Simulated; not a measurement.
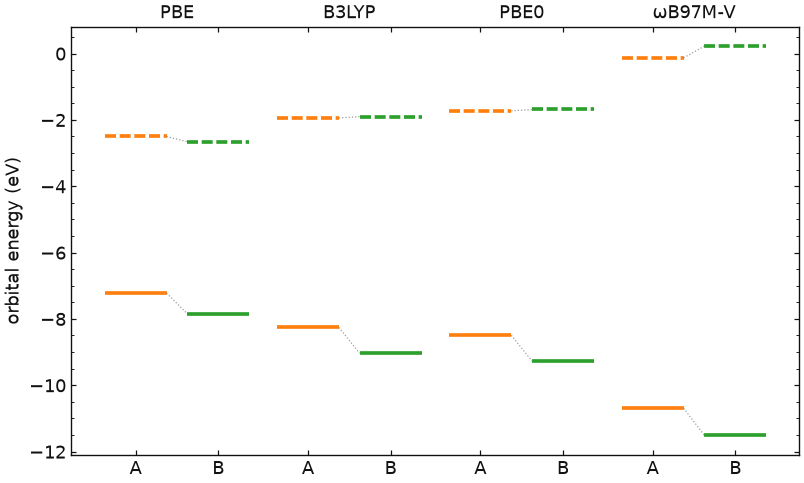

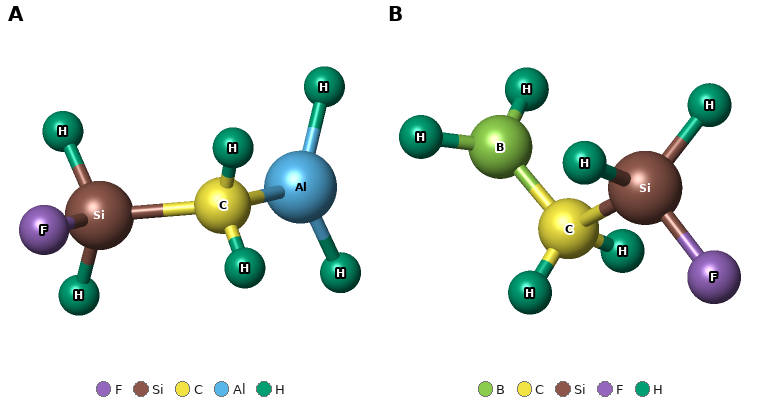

One change: A, CH₆AlFSi (SMILES F[SiH2][CH2][AlH2]), becomes B, CH₆BFSi (SMILES BC[SiH2]F). AlH₂ on C is replaced by BH₂. HOMO (solid) and LUMO (dashed) computed in def2-TZVPP at PBE0-D4/def2-TZVP geometries, both minima by their frequencies, gas phase. Empty levels above zero depend strongly on the basis.

What does the change do to HOMO and LUMO?

Answer. PBE: the HOMO falls by 0.62 eV, the LUMO falls by 0.16 eV, and the separation goes from 4.72 to 5.19 eV. B3LYP: the HOMO falls by 0.78 eV, the LUMO rises by 0.04 eV, and the separation goes from 6.32 to 7.13 eV. PBE0: the HOMO falls by 0.78 eV, the LUMO rises by 0.04 eV, and the separation goes from 6.77 to 7.58 eV. ωB97M-V: the HOMO falls by 0.82 eV, the LUMO rises by 0.35 eV, and the separation goes from 10.57 to 11.73 eV.

Do the functionals agree on the effect?

Answer. Not on every direction; the HOMO shift lies between −0.82 and −0.62 eV and the LUMO shift between −0.16 and 0.35 eV, while the separations themselves differ by up to 6.5 eV between functionals.

Caveats: one conformer of each flexible molecule.
